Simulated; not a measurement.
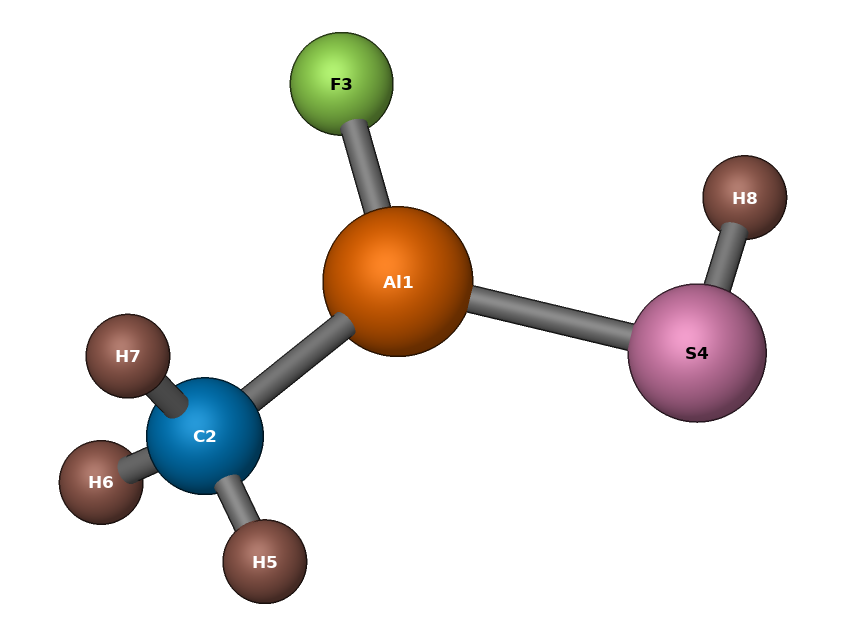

The questions are on Mulliken charges. The geometry was computed by an optimisation with PBE0-D4/def2-TZVP. Level of theory: RKS PBE0-D4/def2-TZVP.

Give the Mulliken charges atom by atom.

```json
{"atom": "Al1", "value (e)": "0.66"}
{"atom": "C2", "value (e)": "−0.61"}
{"atom": "F3", "value (e)": "−0.34"}
{"atom": "S4", "value (e)": "−0.35"}
{"atom": "H5", "value (e)": "0.15"}
{"atom": "H6", "value (e)": "0.15"}
{"atom": "H7", "value (e)": "0.15"}
{"atom": "H8", "value (e)": "0.18"}
```

Mulliken values depend strongly on the basis set and can even reverse the polarity of a bond.

Cost: the PBE0-D4/def2-TZVP relaxation behind this (8 atoms in its input) took 52 s on 4 threads (processor not recorded). The program was a development build.
